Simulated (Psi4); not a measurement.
Single-point calculation of C2H6B

C2H6B, multiplicity 2, computed with PBE/def2-SVPD, UKS (Psi4 1.11).

The geometry comes from this level: PBE0-D4/def2-TZVP.

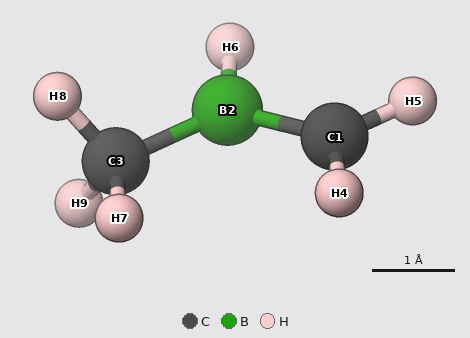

*The structure (ball-and-stick view, seen at a tilt; atoms are numbered from 1 in the order of the input).*

Bond lengths as drawn: B–C 1.53 to 1.56 Å, B–H 1.20 Å and C–H 1.09 to 1.10 Å.

Input (job.inp)
```
memory 1600 MB

molecule system {
  0 2
  C     -0.840100     0.743300    -1.023500
  B      0.191800     0.540800     0.089100
  C      0.525000    -0.860100     0.691800
  H     -1.406600    -0.078400    -1.457800
  H     -1.074500     1.714900    -1.450600
  H      0.769100     1.506600     0.513000
  H     -0.036500    -1.695300     0.267500
  H      1.596100    -1.069200     0.576400
  H      0.364200    -0.849200     1.777100
  symmetry c1
}

set {
  basis                     def2-SVPD
  reference                 uks
  scf_type                  df
  orbital_optimizer_package ooo
}

energy("pbe")
```

Run on 1 thread of Intel Xeon (Granite Rapids), 16 GiB of memory available, shared host.

Run as:
```bash
psi4 -n 1 job.inp job.out
```

The program's output
```
Psi4 1.11 release

   => Loading Basis Set <=

    Name: DEF2-SVPD
    Role: ORBITAL
    Keyword: BASIS

         ---------------------------------------------------------
                                   SCF
                              UKS Reference
                        1 Threads,   1525 MiB Core
         ---------------------------------------------------------

  ==> Geometry <==

    Molecular point group: c1
    Full point group: C1

    Geometry (in Angstrom), charge = 0, multiplicity = 2:

       Center              X                  Y                   Z               Mass
    ------------   -----------------  -----------------  -----------------  -----------------
         C           -0.804632618221     0.643974091596    -0.955980312006    12.000000000000
         B            0.227267381779     0.441474091596     0.156619687994    11.009305360000
         C            0.560467381779    -0.959425908404     0.759319687994    12.000000000000
         H           -1.371132618221    -0.177725908404    -1.390280312006     1.007825032230
         H           -1.039032618221     1.615574091596    -1.383080312006     1.007825032230
         H            0.804567381779     1.407274091596     0.580519687994     1.007825032230
         H           -0.001032618221    -1.794625908404     0.335019687994     1.007825032230
         H            1.631567381779    -1.168525908404     0.643919687994     1.007825032230
         H            0.399667381779    -0.948525908404     1.844619687994     1.007825032230

  Running in c1 symmetry.

  Rotational constants: A =      1.38449  B =      0.26924  C =      0.23493 [cm^-1]
  Rotational constants: A =  41506.02468  B =   8071.54771  C =   7042.90203 [MHz]
  Nuclear repulsion =   60.660846416013079

  Charge       = 0
  Multiplicity = 2
  Electrons    = 23
  Nalpha       = 12
  Nbeta        = 11

  ==> Algorithm <==

  SCF Algorithm Type is DF.
  DIIS enabled.
  MOM disabled.
  Fractional occupation disabled.
  Guess Type is SAD.
  Energy threshold   = 1.00e-06
  Density threshold  = 1.00e-06
  Integral threshold = 1.00e-12

  ==> Primary Basis <==

  Basis Set: DEF2-SVPD
    Blend: DEF2-SVPD
    Number of shells: 48
    Number of basis functions: 108
    Number of Cartesian functions: 114
    Spherical Harmonics?: true
    Max angular momentum: 2

  ==> DFT Potential <==

   => LibXC <=

    Version 7.1.2

   => Composite Functional: PBE <=

    PBE GGA Exchange-Correlation Functional

    Deriv               =              1
    GGA                 =           TRUE
    Meta                =          FALSE

    Exchange Hybrid     =          FALSE
    MP2 Hybrid          =          FALSE

   => Exchange Functionals <=

    1.0000     XC_GGA_X_PBE

   => Correlation Functionals <=

    1.0000     XC_GGA_C_PBE

   => LibXC Density Thresholds  <==

    XC_GGA_C_PBE:  1.00E-12
    XC_GGA_X_PBE:  1.00E-15

   => Molecular Quadrature <=

    Radial Scheme          =       TREUTLER
    Pruning Scheme         =           NONE
    Nuclear Scheme         =       TREUTLER

    Blocking Scheme        =         OCTREE
    BS radius alpha        =              1
    Pruning alpha          =              1
    Radial Points          =             75
    Spherical Points       =            302
    Total Points           =         195661
    Total Blocks           =           1493
    Max Points             =            256
    Max Functions          =            108
    Weights Tolerance      =       1.00E-15

   => Loading Basis Set <=

    Name: (DEF2-SVPD AUX)
    Role: JKFIT
    Keyword: DF_BASIS_SCF

  ==> Integral Setup <==

  DFHelper Memory: AOs need 0.032 GiB; user supplied 0.556 GiB.
  SCF_SUBTYPE=INCORE selected. In-core MEM_DF algorithm will be used.
  Using in-core AOs.

  ==> MemDFJK: Density-Fitted J/K Matrices <==

    J tasked:                   Yes
    K tasked:                    No
    wK tasked:                   No
    Memory [MiB]:               569
    Algorithm:                 Core
    Schwarz Cutoff:           1E-12
    Mask sparsity (%):       0.0686
    Fitting Condition:        1E-10

   => Auxiliary Basis Set <=

  Basis Set: (DEF2-SVPD AUX)
    Blend: DEF2-UNIVERSAL-JKFIT
    Number of shells: 111
    Number of basis functions: 333
    Number of Cartesian functions: 387
    Spherical Harmonics?: true
    Max angular momentum: 4

  Cached 100.0% of DFT collocation blocks in 0.562 [GiB].

  Minimum eigenvalue in the overlap matrix is 2.7087400055E-04.
  Reciprocal condition number of the overlap matrix is 2.9227965200E-05.
    Using symmetric orthogonalization.

  ==> Pre-Iterations <==

  SCF Guess: Superposition of Atomic Densities via on-the-fly atomic UHF (no occupation information).

   -------------------------
    Irrep   Nso     Nmo
   -------------------------
     A        108     108
   -------------------------
    Total     108     108
   -------------------------

  ==> Iterations <==

                           Total Energy        Delta E     RMS |[F,P]|

   @DF-UKS iter SAD:  -103.69561419497160   -1.03696e+02   0.00000e+00
   @DF-UKS iter   1:  -103.93771838307963   -1.03938e+02   8.04751e-03 ADIIS+DIIS
   @DF-UKS iter   2:  -103.93771838307963    0.00000e+00   1.11208e-02 EDIIS+DIIS
   @DF-UKS iter   3:  -104.36681556028560   -4.29097e-01   8.01916e-04 EDIIS+DIIS
   @DF-UKS iter   4:  -104.37001928484787   -3.20372e-03   5.30666e-04 ADIIS+DIIS
   @DF-UKS iter   5:  -104.37186734251806   -1.84806e-03   1.27314e-04 ADIIS+DIIS
   @DF-UKS iter   6:  -104.37197125581307   -1.03913e-04   4.13665e-05 DIIS
   @DF-UKS iter   7:  -104.37198291754879   -1.16617e-05   1.01802e-05 DIIS
   @DF-UKS iter   8:  -104.37198366135814   -7.43809e-07   3.39991e-06 DIIS
   @DF-UKS iter   9:  -104.37198375433184   -9.29737e-08   8.68055e-07 Converged
  Energy and wave function converged.

  ==> Post-Iterations <==

   Electrons on quadrature grid:
      Nalpha   =   11.9999957852 ; deviation = -4.215e-06
      Nbeta    =   10.9999941371 ; deviation = -5.863e-06
      Ntotal   =   22.9999899223 ; deviation = -1.008e-05

   @Spin Contamination Metric:   2.479390583E-03
   @S^2 Expected:                7.500000000E-01
   @S^2 Observed:                7.524793906E-01
   @S   Expected:                5.000000000E-01
   @S   Observed:                5.000000000E-01

    Orbital Energies [Eh]
    ---------------------

    Alpha Occupied:

       1A     -9.919427     2A     -9.869975     3A     -6.501067
       4A     -0.637681     5A     -0.605791     6A     -0.417837
       7A     -0.391421     8A     -0.355601     9A     -0.352476
      10A     -0.293902    11A     -0.270039    12A     -0.236020

    Alpha Virtual:

      13A     -0.031967    14A      0.004462    15A      0.033398
      16A      0.043554    17A      0.080952    18A      0.085211
      19A      0.085554    20A      0.101608    21A      0.111079
      22A      0.120987    23A      0.135470    24A      0.149793
      25A      0.156879    26A      0.185114    27A      0.193243
      28A      0.210350    29A      0.226091    30A      0.237144
      31A      0.242937    32A      0.255395    33A      0.277354
      34A      0.282332    35A      0.294431    36A      0.315121
      37A      0.324741    38A      0.330447    39A      0.340892
      40A      0.344503    41A      0.346625    42A      0.375721
      43A      0.383726    44A      0.390478    45A      0.394582
      46A      0.402713    47A      0.412877    48A      0.420747
      49A      0.421211    50A      0.443839    51A      0.456848
      52A      0.461747    53A      0.469787    54A      0.502634
      55A      0.516110    56A      0.556416    57A      0.566486
      58A      0.586690    59A      0.610434    60A      0.655629
      61A      0.701262    62A      0.741793    63A      0.792956
      64A      0.849496    65A      0.851133    66A      0.899868
      67A      0.928195    68A      0.947251    69A      0.965129
      70A      0.976027    71A      1.007073    72A      1.023614
      73A      1.107167    74A      1.132883    75A      1.143342
      76A      1.223947    77A      1.226582    78A      1.426820
      79A      1.443905    80A      1.468023    81A      1.542652
      82A      1.556290    83A      1.611120    84A      1.628088
      85A      1.650523    86A      1.704820    87A      1.750738
      88A      1.830219    89A      1.836586    90A      1.863307
      91A      1.920944    92A      2.002794    93A      2.023491
      94A      2.030726    95A      2.133141    96A      2.180048
      97A      2.197203    98A      2.208315    99A      2.396787
     100A      2.440930   101A      2.495565   102A      2.545240
     103A      2.659842   104A      2.741151   105A      2.866833
     106A      2.996849   107A      3.040090   108A      3.066120

    Beta Occupied:

       1A     -9.908181     2A     -9.869989     3A     -6.499453
       4A     -0.626935     5A     -0.585485     6A     -0.409249
       7A     -0.384182     8A     -0.352600     9A     -0.349295
      10A     -0.287108    11A     -0.268461

    Beta Virtual:

      12A     -0.167522    13A      0.000955    14A      0.009192
      15A      0.037565    16A      0.045195    17A      0.083184
      18A      0.087492    19A      0.092549    20A      0.103332
      21A      0.116082    22A      0.126475    23A      0.151252
      24A      0.156024    25A      0.160333    26A      0.193211
      27A      0.200349    28A      0.215286    29A      0.236066
      30A      0.244306    31A      0.249147    32A      0.259789
      33A      0.286130    34A      0.288342    35A      0.302694
      36A      0.318100    37A      0.330364    38A      0.334684
      39A      0.343917    40A      0.350393    41A      0.350669
      42A      0.382094    43A      0.388174    44A      0.394016
      45A      0.404036    46A      0.411206    47A      0.417938
      48A      0.422003    49A      0.427790    50A      0.448254
      51A      0.465348    52A      0.466575    53A      0.477562
      54A      0.509680    55A      0.526166    56A      0.558587
      57A      0.576355    58A      0.589574    59A      0.614270
      60A      0.659764    61A      0.710256    62A      0.795439
      63A      0.799738    64A      0.853432    65A      0.856187
      66A      0.904787    67A      0.930318    68A      0.953306
      69A      0.977110    70A      0.979042    71A      1.015375
      72A      1.034719    73A      1.115722    74A      1.145724
      75A      1.149059    76A      1.234256    77A      1.241950
      78A      1.447380    79A      1.455463    80A      1.488919
      81A      1.546770    82A      1.558803    83A      1.616446
      84A      1.640981    85A      1.652402    86A      1.706883
      87A      1.771098    88A      1.831363    89A      1.839705
      90A      1.867184    91A      1.925012    92A      2.004569
      93A      2.038364    94A      2.066734    95A      2.179377
      96A      2.183251    97A      2.209970    98A      2.239730
      99A      2.401719   100A      2.442100   101A      2.499680
     102A      2.555582   103A      2.665056   104A      2.742838
     105A      2.879228   106A      2.998501   107A      3.040999
     108A      3.074112

    Final Occupation by Irrep:
              A
    DOCC [    11 ]
    SOCC [     1 ]
    NA   [    12 ]
    NB   [    11 ]

  @DF-UKS Final Energy:  -104.37198375433215

   => Energetics <=

    Nuclear Repulsion Energy =             60.6608464160130794
    One-Electron Energy =                -258.5743953405682873
    Two-Electron Energy =                 110.4419980938919537
    DFT Exchange-Correlation Energy =     -16.9004329236688875
    Empirical Dispersion Energy =           0.0000000000000000
    VV10 Nonlocal Energy =                  0.0000000000000000
    Total Energy =                       -104.3719837543321489

  UHF NO Occupations:
  HONO-2 :   10  A 1.9998249
  HONO-1 :   11  A 1.9991493
  HONO-0 :   12  A 1.0000000
  LUNO+0 :   13  A 0.0008507
  LUNO+1 :   14  A 0.0001751
  LUNO+2 :   15  A 0.0001269
  LUNO+3 :   16  A 0.0000549

Computation Completed

Properties will be evaluated at   0.000000,   0.000000,   0.000000 [a0]

Properties computed using the SCF density matrix

 Multipole Moments:

 ------------------------------------------------------------------------------------
     Multipole            Electronic (a.u.)      Nuclear  (a.u.)        Total (a.u.)
 ------------------------------------------------------------------------------------

 L = 1.  Multiply by 2.5417464519 to convert [e a0] to [Debye]
 Dipole X            :         -0.3970026            0.1813188           -0.2156838
 Dipole Y            :          1.2933802           -1.4208773           -0.1274971
 Dipole Z            :         -0.6446099            0.4419178           -0.2026921
 Magnitude           :                                                    0.3222718

 ------------------------------------------------------------------------------------

	total time  =         14 seconds =       0.23 minutes

    Psi4 run time: 0:00:14.80
```

Results in brief

```tsv
quantity	value
outcome	converged
total energy	−104.371984 hartree
basis functions	108
⟨S²⟩	0.752
dipole moment	0.82 D
wall time	17 s
peak memory	0.79 GiB
```
